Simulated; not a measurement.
Run report: CH5ClGaN, molecular dynamics (part 2 of 2)

Continued. System: CH5ClGaN. Method: RKS PBE0-D4/def2-SVP.

Geometry of the input (Å):
```
Ga -0.4320  0.7049  0.6737
N  1.2717  -0.1807  0.0170
C  -1.2235  -0.3711  -0.6713
H  0.2725  -0.7248  -0.5338
Cl -0.2311  1.6782  2.5651
H  1.9791  0.3031  -0.5233
H  1.7362  -0.8185  0.6530
H  -1.1309  0.1450  -1.6360
H  -2.2419  -0.7362  -0.5445
```

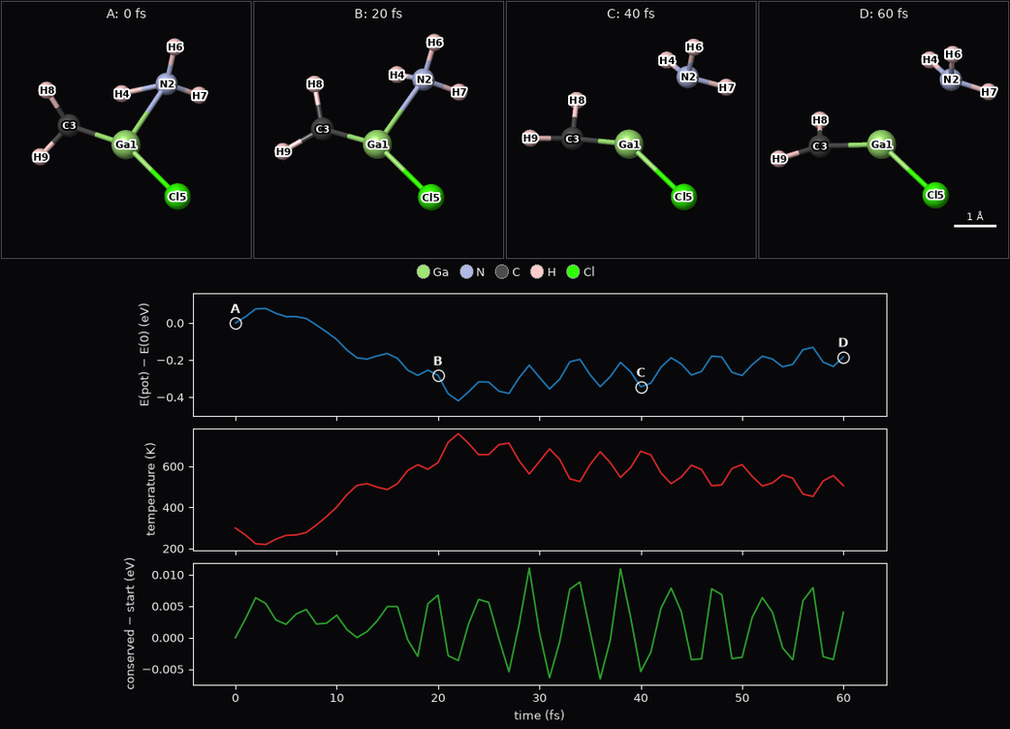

Figure 1. Frames of the molecular dynamics (ball-and-stick, seen at a tilt) above the curves, on which the letters mark them. The trajectory kept here has 61 frames over 60 fs. The temperature starts at 300 K, ranges from 219 to 759 K and averages 568 K over the second half. The potential energy ends 0.183 eV below its first value. The conserved quantity stays within 0.018 eV. After an unweighted best fit of the last frame on the first, the root-mean-square displacement is 0.81 Å, and H9 has moved furthest (1.31 Å).

```
Total energy: -67482.50792953 eV, -2479.9364251236 hartree
Atom 0 at    -0.498047     0.717974     0.595504 Å, force    -0.098832    -0.917767    -0.725692 eV/Å
Atom 1 at     1.796056    -0.150334     0.215003 Å, force    -2.010069     0.562810    -2.354814 eV/Å
Atom 2 at    -1.728627    -0.221842    -0.412236 Å, force     0.017347    -0.178963    -0.035978 eV/Å
Atom 3 at     1.668746    -0.842049    -0.588381 Å, force     0.559705     1.222702     1.547816 eV/Å
Atom 4 at    -0.180993     1.578390     2.522613 Å, force     0.186599     0.213306     0.180833 eV/Å
Atom 5 at     2.202670     0.734218    -0.131114 Å, force    -0.090381    -0.740789     0.003878 eV/Å
Atom 6 at     2.357465    -0.485660     0.959886 Å, force     0.665275    -0.712858     0.888234 eV/Å
Atom 7 at    -1.353387    -1.062280    -1.053883 Å, force    -0.222494     0.846987     0.242279 eV/Å
Atom 8 at    -2.719045     0.227921    -0.703242 Å, force     0.992849    -0.295427     0.253444 eV/Å
Dipole moment:     1.087283    -0.213359    -0.317180 e Å
```

**Trajectory as extended XYZ (Å, eV, eV/Å), 11 of the 61 frames kept, from step=0 to step=60**
```
9
Properties=species:S:1:pos:R:3:forces:R:3 step=0 time_fs=0.0 energy=-67482.32523 temperature=300.0
Ga   -0.4320    0.7049    0.6737   -0.0333  -0.0447  -0.1766
N     1.2717   -0.1807    0.0170   -0.2985   0.0787  -0.0105
C    -1.2235   -0.3711   -0.6713    0.2985  -0.0514   0.2463
H     0.2725   -0.7248   -0.5338   -0.0764  -0.0310  -0.0238
Cl   -0.2311    1.6782    2.5651    0.0218   0.0801   0.1818
H     1.9791    0.3031   -0.5233    0.2429   0.1447  -0.1520
H     1.7362   -0.8185    0.6530    0.1369  -0.1949   0.1735
H    -1.1309    0.1450   -1.6360    0.0375   0.1433  -0.2699
H    -2.2419   -0.7362   -0.5445   -0.3295  -0.1249   0.0311
9
Properties=species:S:1:pos:R:3:forces:R:3 step=6 time_fs=6.0 energy=-67482.29078 temperature=266.1
Ga   -0.4392    0.7088    0.6717   -0.5344  -0.0738  -0.6620
N     1.2949   -0.1969   -0.0040   -0.2805   0.9950  -0.9379
C    -1.2306   -0.3655   -0.6714   -0.8691  -0.2895   0.5213
H     0.4570   -0.7531   -0.4829    0.5503   0.3113  -0.2520
Cl   -0.2297    1.6804    2.5779    0.0866  -0.1105   0.0264
H     1.9815    0.3040   -0.6062   -0.3108  -0.8309   0.7871
H     1.6486   -0.8237    0.6875    1.0699  -0.4129   0.4948
H    -0.9890    0.0126   -1.6998   -0.3232  -0.2371   0.5561
H    -2.2696   -0.7605   -0.5009    0.6111   0.6483  -0.5338
9
Properties=species:S:1:pos:R:3:forces:R:3 step=12 time_fs=12.0 energy=-67482.51289 temperature=507.4
Ga   -0.4490    0.7122    0.6665   -0.5423  -0.3148  -0.8962
N     1.3189   -0.2027   -0.0176    0.9172  -0.8848   1.2521
C    -1.2484   -0.3643   -0.6531    0.4329   0.1890   1.1685
H     0.6697   -0.7978   -0.5853    0.1390  -0.0114   0.3082
Cl   -0.2274    1.6816    2.5908    0.1017  -0.2699  -0.2189
H     2.0516    0.1814   -0.5920    0.5302   0.4545  -0.2278
H     1.7751   -0.8089    0.7120   -0.5673   0.6501  -0.9695
H    -0.9193   -0.1582   -1.6708    0.2377   0.1493  -0.3451
H    -2.2744   -0.6465   -0.5885   -1.2491   0.0378  -0.0712
9
Properties=species:S:1:pos:R:3:forces:R:3 step=18 time_fs=18.0 energy=-67482.60722 temperature=608.4
Ga   -0.4613    0.7143    0.6572   -0.1540  -0.1359  -0.5519
N     1.3676   -0.2112   -0.0231    1.6285   0.6989   0.5979
C    -1.2753   -0.3628   -0.6105   -1.6578  -0.0321  -0.4756
H     0.8855   -0.8520   -0.6227   -0.7470  -0.7779  -0.4689
Cl   -0.2242    1.6801    2.6016    0.0840  -0.3895  -0.4644
H     2.1562    0.1433   -0.5627   -0.1049   0.7302  -0.2160
H     1.8714   -0.7680    0.6577   -0.2274  -0.4057   0.5572
H    -0.8157   -0.3087   -1.6378   -0.0962   0.0203   0.7659
H    -2.4084   -0.4392   -0.7217    1.2749   0.2916   0.2558
9
Properties=species:S:1:pos:R:3:forces:R:3 step=24 time_fs=24.0 energy=-67482.64220 temperature=657.0
Ga   -0.4743    0.7155    0.6450    0.3505  -0.0991  -0.0482
N     1.4475   -0.2171   -0.0217   -0.3595  -1.0015  -1.7479
C    -1.3318   -0.3605   -0.5696    0.1901   0.2473   0.5575
H     0.9996   -0.9855   -0.6576    0.8922   2.0133   1.1809
Cl   -0.2202    1.6749    2.6079    0.0683  -0.3991  -0.6323
H     2.1997    0.2963   -0.5518   -0.9657  -0.7111   0.7064
H     1.8785   -0.7830    0.6956    0.5278   0.0101   0.4963
H    -0.7055   -0.4465   -1.4597    0.0479  -0.0454  -0.3722
H    -2.3625   -0.1531   -0.8029   -0.7515  -0.0146  -0.1404
9
Properties=species:S:1:pos:R:3:forces:R:3 step=30 time_fs=30.0 energy=-67482.61729 temperature=623.7
Ga   -0.4857    0.7165    0.6328    0.6740   0.2085   0.5664
N     1.5286   -0.2338   -0.0182   -0.4783   0.4061   3.4151
C    -1.3951   -0.3493   -0.5245   -0.3481   0.4070  -0.5224
H     1.1581   -0.8882   -0.6435   -0.6213  -1.3946  -1.3042
Cl   -0.2155    1.6657    2.6080    0.0731  -0.3861  -0.7028
H     2.1469    0.3912   -0.4673    1.0841   0.7878  -0.5656
H     1.9642   -0.7213    0.7908   -0.1004   0.4806  -0.9123
H    -0.6473   -0.5863   -1.3195   -0.7718   0.0706  -0.0218
H    -2.3621    0.0822   -0.8813    0.4886  -0.5799   0.0477
9
Properties=species:S:1:pos:R:3:forces:R:3 step=36 time_fs=36.0 energy=-67482.66802 temperature=671.6
Ga   -0.4938    0.7184    0.6231    0.8801   0.2445   0.7013
N     1.5945   -0.2381    0.0151   -0.1858   1.4058   0.5862
C    -1.4655   -0.3291   -0.4861   -0.4235   0.2424  -0.5297
H     1.3081   -0.8898   -0.7099    0.2192  -0.3281   0.1946
Cl   -0.2101    1.6529    2.6014    0.0623  -0.3496  -0.7007
H     2.1914    0.4861   -0.4034   -0.2895  -0.2824   0.0286
H     2.1281   -0.6314    0.7900   -0.1093  -0.4706  -0.2586
H    -0.7708   -0.7303   -1.2355   -0.0346  -0.1305  -0.2478
H    -2.3076    0.1869   -0.9804   -0.1189  -0.3315   0.2262
9
Properties=species:S:1:pos:R:3:forces:R:3 step=42 time_fs=42.0 energy=-67482.56298 temperature=567.9
Ga   -0.4976    0.7213    0.6167    0.6871  -0.0973   0.2966
N     1.6494   -0.2186    0.0641   -0.2159  -0.4368  -2.2847
C    -1.5418   -0.3057   -0.4640    0.3988  -0.3547  -0.4756
H     1.5437   -0.9694   -0.7184   -0.0162   1.8530   1.6010
Cl   -0.2040    1.6366    2.5879    0.0576  -0.2692  -0.5888
H     2.2077    0.5638   -0.3592   -0.6260  -0.9130   0.3903
H     2.2656   -0.6658    0.7232    0.3543  -0.1472   0.7340
H    -0.9422   -0.8840   -1.1970    0.0497   0.1239   0.2424
H    -2.3282    0.1972   -1.0160   -0.6893   0.2413   0.0848
9
Properties=species:S:1:pos:R:3:forces:R:3 step=48 time_fs=48.0 energy=-67482.50854 temperature=510.1
Ga   -0.4981    0.7237    0.6117    0.1837  -0.5724  -0.2834
N     1.7038   -0.2018    0.1072   -0.2098  -0.1706   2.9133
C    -1.6148   -0.2849   -0.4571   -0.3385   0.4216  -0.3378
H     1.6880   -0.8556   -0.6105   -0.7181  -1.7135  -2.1619
Cl   -0.1974    1.6178    2.5688    0.0861  -0.1228  -0.3734
H     2.1739    0.5676   -0.2910    0.9002   1.5004  -0.4972
H     2.3798   -0.6612    0.7505   -0.5794   0.7266   0.0631
H    -1.0962   -1.0169   -1.1083   -0.0390   0.3695   0.0663
H    -2.4808    0.2243   -0.9716    0.7147  -0.4386   0.6109
9
Properties=species:S:1:pos:R:3:forces:R:3 step=54 time_fs=54.0 energy=-67482.56121 temperature=559.0
Ga   -0.4977    0.7232    0.6054   -0.1976  -1.0048  -0.7484
N     1.7556   -0.1875    0.1618   -0.0973   1.1442  -0.7093
C    -1.6848   -0.2579   -0.4491    1.5548   0.2299   1.5531
H     1.6666   -0.8237   -0.6586    0.2362   0.2627   0.9912
Cl   -0.1899    1.5978    2.5461    0.1463   0.0695  -0.0740
H     2.2076    0.6737   -0.2221   -0.4539  -0.7846   0.3313
H     2.4150   -0.5219    0.8805   -0.4713  -0.2702  -0.4125
H    -1.2349   -1.0566   -1.0258    0.1982  -0.1475  -0.5149
H    -2.5686    0.2041   -0.8213   -0.9154   0.5008  -0.4166
9
Properties=species:S:1:pos:R:3:forces:R:3 step=60 time_fs=60.0 energy=-67482.50790 temperature=506.4
Ga   -0.4980    0.7180    0.5955   -0.0988  -0.9178  -0.7257
N     1.7961   -0.1503    0.2150   -2.0101   0.5628  -2.3548
C    -1.7286   -0.2218   -0.4122    0.0173  -0.1790  -0.0360
H     1.6687   -0.8420   -0.5884    0.5597   1.2227   1.5478
Cl   -0.1810    1.5784    2.5226    0.1866   0.2133   0.1808
H     2.2027    0.7342   -0.1311   -0.0904  -0.7408   0.0039
H     2.3575   -0.4857    0.9599    0.6653  -0.7129   0.8882
H    -1.3534   -1.0623   -1.0539   -0.2225   0.8470   0.2423
H    -2.7190    0.2279   -0.7032    0.9928  -0.2954   0.2534
```

**Summary**

| quantity | value |
| --- | --- |
| outcome | finished |
| mean temperature over the second half | 568 K |
| trajectory | 60 steps, 60 fs |
| ensemble | nve |
| temperature in the input | 300 K |
| time step | 1.0 fs |
| potential energy (last step) | −67482.5079 eV |
| mean-field energy (last step) | −67482.3571 eV |
| dispersion energy (last step) | −0.1508 eV |
| SCF solution under orbital rotations (last step) | stable |
| largest force (length of the vector) (last step) | 3.147 eV/Å |
| dipole moment (last step) | 5.54 D |
| hardware | 4 threads of Arm Neoverse N1, 23 GiB of memory available, shared host |
| wall time | 2.6 min (CPU time 9.5 min) |
| peak memory | 0.53 GiB |

So short a trajectory is not equilibrated.
